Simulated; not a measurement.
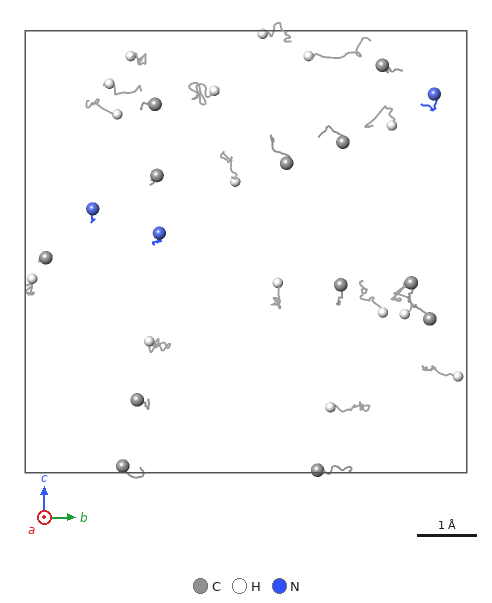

First-principles dynamics of a periodic cell with 3 C2H2 + 3 CH3CN at 0.788 g/cm³, 100 fs long. Lines trace each atom's path, in the colour of its element; spheres stand at the starting positions. Seen along the a axis in the simulation cell.

The calculation used DFT PBE-D3(BJ), scalar-relativistic, plane waves, PAW. Settings: plane-wave cutoff 420 eV; k-point mesh 1 × 1 × 1; Fermi-Dirac smearing 0.05 eV; low-accuracy preset; Langevin thermostat (NVT); set temperature 400 K; time step 0.5 fs; H given the mass 2.014 u; friction 0.02 per fs.

Q: What do the traces tell about the motion?

A: In the second half of the run the atoms are, in the root-mean-square, this far from where they began (common drift taken out): H 0.51 Å, C 0.33 Å, N 0.31 Å. The heavy atoms stay within a fraction of a molecule's size of their starting places; so short a run doesn't tell a liquid from a solid. The mean temperature in the second half is 330 K (standard deviation 34 K). The potential energy still changes at the end, so equilibrium isn't shown. The potential energy in the second half lies on average 39.2 meV per atom above the first frame.

Limits of the set-up: the program's low-accuracy preset was used; masses were changed (H 2.014 u), which shifts the vibrations; the periodic images lie only 7.5 Å apart, so the values are limited by the cell's size.

The run took 18 min on 1 thread of AMD EPYC (Zen 3) (shared host), peak memory 0.47 GiB.
